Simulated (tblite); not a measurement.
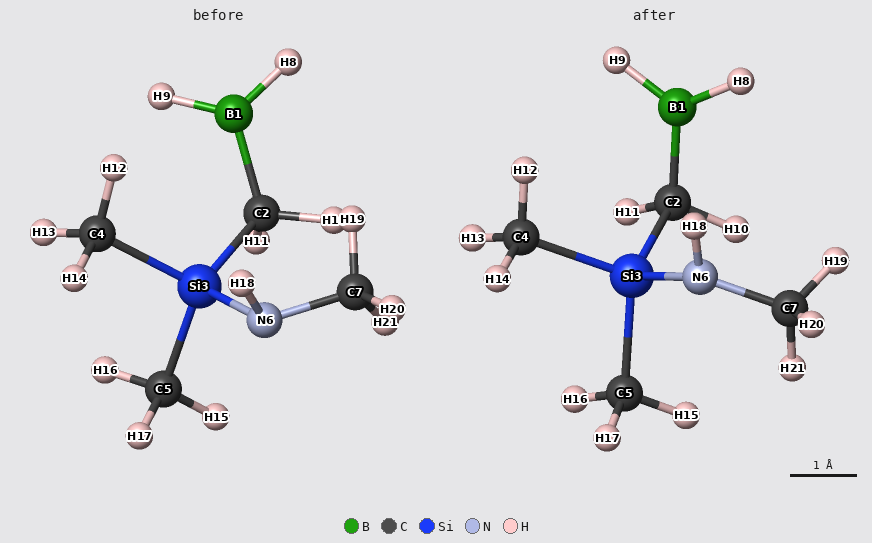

The structure of C$_{4}$H$_{14}$BNSi before (left) and after (right) a relaxation, at one scale.

A ball-and-stick model, seen at a tilt.

Computed with GFN2-xTB geometry optimisation, gas phase in tblite. 

What changed between the two?

The energy falls by 28.7 kcal/mol in 154 geometry steps. The atom that moves furthest after the best rigid fit is H11 (1.10 Å). Largest moves by element: H 1.10 Å, N 0.66 Å, C 0.57 Å, Si 0.18 Å, B 0.16 Å. Among the contacts that change: C2–Si3 1.853 → 1.942 Å, Si3–N6 1.783 → 1.731 Å, N6–H18 1.053 → 1.010 Å, C2–H10 1.130 → 1.089 Å. Among the angles between lasting bonds that change: Si3–N6–C7 109.9° → 123.6°, Si3–N6–H18 105.6° → 116.3°, N6–C7–H19 105.2° → 112.7°. Among other motions, groups turn about C2–Si3 by about 45°. The run took 2 s on 1 thread of Arm Neoverse N1, with other jobs on the host.
